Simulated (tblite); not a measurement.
Energy and gradient calculation of BSiH₄OF

The run: energy and gradient calculation of BSiH₄OF, multiplicity 3, SMILES FBO[SiH3]. Method and program: GFN2-xTB, R-SCC (tblite 0.8.0).

The geometry is that of the parent species in another charge or spin state. The geometry comes from this level: PBE0-D4/def2-TZVP.

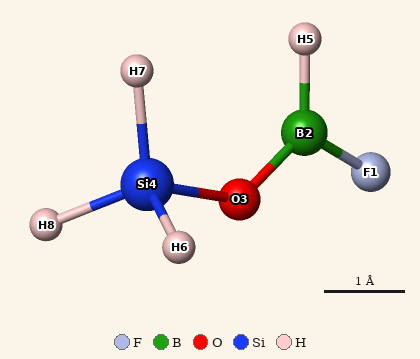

Fig. 1: The structure as given in the input (ball-and-stick view, seen at a tilt; atoms are numbered from 1 in the order of the input).

**Input (run.py)**
```python
import json
import numpy as np
from ase import Atom, Atoms
from tblite.ase import TBLite
from ase.units import kJ, mol as mol_
from ase.units import Debye

system = Atoms([
    Atom("F", (-1.599400, -1.699200, 1.426100)),
    Atom("B", (-0.685400, -0.787600, 1.133000)),
    Atom("O", (-0.487500, -0.477100, -0.157600)),
    Atom("Si", (0.521000, 0.572800, -0.945400)),
    Atom("H", (-0.075300, -0.278500, 2.029800)),
    Atom("H", (-0.317100, 1.531000, -1.702400)),
    Atom("H", (1.370700, 1.295700, 0.034600)),
    Atom("H", (1.365000, -0.214300, -1.873700)),
])
start = system.get_positions()

system.calc = TBLite(method="GFN2-xTB", multiplicity=3, accuracy=0.1)
print(f"Energy: {system.get_potential_energy() / (kJ / mol_):.6f} kJ/mol")
print(f"Dipole: {np.linalg.norm(system.get_dipole_moment()) / Debye:.4f} D")
print("Charges:", np.round(system.get_charges(), 4))
print("Forces (eV/angstrom):")
for a, F in zip(system, system.get_forces()):
    print(f"{a.symbol:<2} {F[0]:11.6f} {F[1]:11.6f} {F[2]:11.6f}")
json.dump(dict(energy=system.get_potential_energy(), forces=system.get_forces().tolist(), dipole=system.get_dipole_moment().tolist(), charges=system.get_charges().tolist(),
               symbols=system.get_chemical_symbols(), start=start.tolist(), final=system.positions.tolist()), open("results.json", "w"))
```

Launch command:
```bash
python run.py
```

**The program's output**
```
------------------------------------------------------------
  cycle        total energy    energy error   density error
------------------------------------------------------------
      1     -13.34826301578  -1.3421881E+01   3.9761075E-01
      2     -13.11256405771   2.3569896E-01   3.3711662E-01
      3     -13.48302136014  -3.7045730E-01   2.3364647E-01
      4     -13.47961466631   3.4066938E-03   2.1355033E-01
      5     -13.66085300203  -1.8123834E-01   2.2435637E-01
      6     -13.66007690529   7.7609674E-04   1.7300865E-01
      7     -13.63716775997   2.2909145E-02   1.4067854E-01
      8     -13.50490566019   1.3226210E-01   2.3726473E-01
      9     -13.53001727324  -2.5111613E-02   2.2643109E-01
     10     -13.54811158831  -1.8094315E-02   2.1193043E-01
     11     -13.59348258129  -4.5370993E-02   1.7208947E-01
     12     -13.68676455064  -9.3281969E-02   9.4233357E-02
     13     -13.62701222743   5.9752323E-02   1.4641884E-01
     14     -13.71198800611  -8.4975779E-02   4.4152596E-02
     15     -13.59492601041   1.1706200E-01   1.2551068E-01
     16     -13.63290059953  -3.7974589E-02   1.2530919E-01
     17     -13.70870423408  -7.5803635E-02   7.9758489E-02
     18     -13.71395648505  -5.2522510E-03   7.8584195E-02
     19     -13.72436681032  -1.0410325E-02   7.2353740E-02
     20     -13.72346892237   8.9788795E-04   7.2481267E-02
     21     -13.61355508040   1.0991384E-01   1.4877975E-01
     22     -13.69377874712  -8.0223667E-02   5.7948189E-02
     23     -13.68779302432   5.9857228E-03   6.2341073E-02
     24     -13.71087186049  -2.3078836E-02   8.0020537E-02
     25     -13.71005473667   8.1712382E-04   9.7829701E-02
     26     -13.71482592405  -4.7711874E-03   8.7985018E-02
     27     -13.72405135968  -9.2254356E-03   9.5689763E-02
     28     -13.72467818930  -6.2682962E-04   8.9927118E-02
     29     -13.72006651037   4.6116789E-03   7.8248199E-02
     30     -13.70506027947   1.5006231E-02   7.8155789E-02
     31     -13.70198996044   3.0703190E-03   8.0736969E-02
     32     -13.70318062357  -1.1906631E-03   8.0387373E-02
     33     -13.70533663574  -2.1560122E-03   7.6822276E-02
     34     -13.70510476523   2.3187051E-04   7.7030897E-02
     35     -13.70529554568  -1.9078045E-04   7.5892584E-02
     36     -13.70658263664  -1.2870910E-03   7.3946214E-02
     37     -13.70965813834  -3.0755017E-03   6.6157271E-02
     38     -13.71306947212  -3.4113338E-03   5.6057341E-02
     39     -13.72114929177  -8.0798196E-03   3.7103489E-02
     40     -13.72647020616  -5.3209144E-03   1.5503857E-02
     41     -13.72680685876  -3.3665260E-04   8.0844895E-03
     42     -13.72679875368   8.1050797E-06   2.8046031E-03
     43     -13.72674089285   5.7860832E-05   3.7654883E-03
     44     -13.72680448045  -6.3587596E-05   3.4900668E-03
     45     -13.72682281378  -1.8333334E-05   1.7261659E-03
     46     -13.72682360403  -7.9024482E-07   2.0819918E-04
     47     -13.72682232802   1.2760006E-06   4.8557590E-04
     48     -13.72682363099  -1.3029681E-06   4.2874342E-04
     49     -13.72682358509   4.5906150E-08   1.1748102E-04
     50     -13.72682362127  -3.6187524E-08   8.1795951E-05
     51     -13.72682363879  -1.7511265E-08   7.9906533E-05
     52     -13.72682365549  -1.6703410E-08   2.0424394E-05
     53     -13.72682365838  -2.8916034E-09   3.2030029E-05
     54     -13.72682365831   6.5776717E-11   2.2098012E-05
     55     -13.72682365847  -1.5903012E-10   4.6199585E-06
     56     -13.72682365849  -2.0348168E-11   2.4665769E-06
     57     -13.72682365849  -4.0145665E-13   7.7830639E-07
------------------------------------------------------------

 total:                                   0.024 sec
Energy: -36039.770557 kJ/mol
Dipole: 3.4969 D
Charges: [-0.2742  0.3413 -0.3715  0.3929 -0.0036 -0.0361 -0.0139 -0.035 ]
Forces (eV/angstrom):
F    -1.387411   -1.424023    0.829581
B     0.535648    0.540871   -0.158184
O     1.838256    1.818032   -0.431506
Si   -0.398657   -0.569117    1.303692
H    -0.166216   -0.144450   -0.118547
H    -0.292910    0.125386   -0.646368
H    -0.155265   -0.129109   -0.097870
H     0.026555   -0.217589   -0.680798
```

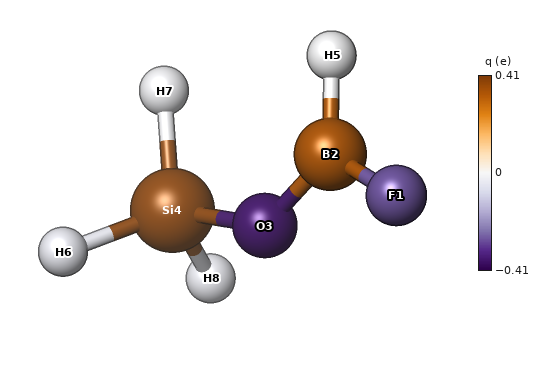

Fig. 2: Mulliken charges, as the colour of each atom (ball-and-stick view, seen at a tilt; atoms are numbered from 1 in the order of the input). By element: F −0.27, B +0.34, O −0.37, Si +0.39 and H −0.04 to 0.00 e.

**Results in brief**

| quantity | value |
| --- | --- |
| outcome | converged |
| total energy | −13.726824 hartree |
| largest force | 2.621 eV/Å |
| dipole moment | 3.50 D |
| hardware | 1 thread of Intel Xeon @ 2.70GHz, 189 GiB of memory available, shared host |
| peak memory | 0.068 GiB |

**Notes**

The record of the run, not the program, notes: no spin polarisation.

Time and hardware: the tblite run behind this (8 atoms in its input) took 0.33 s (wall time) on one thread of Intel Xeon at 2.7 GHz. The machine was shared, so the time is rough.
